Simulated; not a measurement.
Consider C$_{4}$H$_{11}$Ga···HCl.

The calculation's input:

```
crystal:
  periodic: [false, false, false]
  atoms:
    - { symbol: Ga, position_ang: [-0.021011, 0.15912, -0.097785] }
    - { symbol: H, position_ang: [-0.096723, 0.282587, 1.479773] }
    - { symbol: C, position_ang: [1.801568, 0.072612, -0.900937] }
    - { symbol: H, position_ang: [2.015606, -1.019385, -0.970537] }
    - { symbol: H, position_ang: [1.761349, 0.434179, -1.951867] }
    - { symbol: C, position_ang: [2.90485, 0.781408, -0.105255] }
    - { symbol: H, position_ang: [3.914319, 0.608227, -0.534619] }
    - { symbol: H, position_ang: [2.753351, 1.880738, -0.076124] }
    - { symbol: H, position_ang: [2.939181, 0.436938, 0.949369] }
    - { symbol: C, position_ang: [-1.735376, 0.104705, -1.099504] }
    - { symbol: H, position_ang: [-2.280928, -0.786657, -0.715098] }
    - { symbol: H, position_ang: [-2.344626, 0.973753, -0.763987] }
    - { symbol: C, position_ang: [-1.621368, 0.066679, -2.62799] }
    - { symbol: H, position_ang: [-2.612828, -0.013378, -3.123076] }
    - { symbol: H, position_ang: [-1.135705, 0.981006, -3.028768] }
    - { symbol: H, position_ang: [-1.015195, -0.795199, -2.976904] }
    - { symbol: Cl, position_ang: [0.159588, -2.820464, 1.604954] }
    - { symbol: H, position_ang: [0.085048, -1.51327, 1.914556] }
basis:
  gaussian: { orbitals: def2-SVP }
hamiltonian:
  xc: pbe
relax:
  f_tol: 0.03
  max_steps: 50
output:
  orbitals: {}
```

Command:

```sh
dft run input.yaml --threads 4 --pin off --max-ram 5120MiB --backend cpu --events-out ev --progress --plain --runs-dir out
```

The fields are those of the run's last geometry, not of the input's.

Level of theory: RKS PBE/def2-SVP.

### What can the converged electron density and electron localisation function tell about the bonding?

C–C (1.53 Å): ρ at the midpoint is about 1.6 e/Å³; the ELF peaks at about 0.95 between the atoms: a covalent bond.
C–Ga (1.99 Å): ρ is about 0.76 e/Å³ halfway; the ELF peaks at about 0.90 in the valence shell of C, 0.7 Å from its nucleus, and is about 0.60 at the midpoint.
C–H (1.11 Å): the density is about 1.8 e/Å³ at the midpoint; the ELF climbs to about 1 towards the hydrogen, as it does in any bond to H: an ordinary covalent bond to hydrogen.
Ga–H (1.65 Å): ρ is about 0.78 e/Å³ halfway; the ELF climbs to about 1 towards the hydrogen.

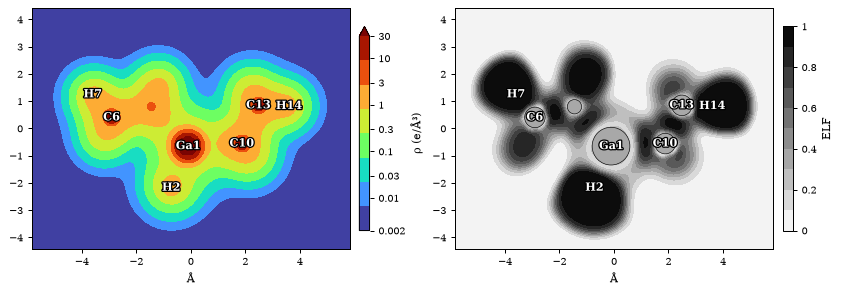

Computed electron density and electron localisation function on the plane of atoms H2, Ga1 and C10, in this order. Grey discs cover the atomic cores in the ELF map. 

Time and hardware: the PBE/def2-SVP relaxation behind this (18 atoms in its input) took 99 s of wall time on 4 threads of Intel Xeon Platinum 8259CL (Skylake/Cascade Lake), with a peak memory of 0.29 GiB. The host was shared, so the time is rough. The program was a development build.
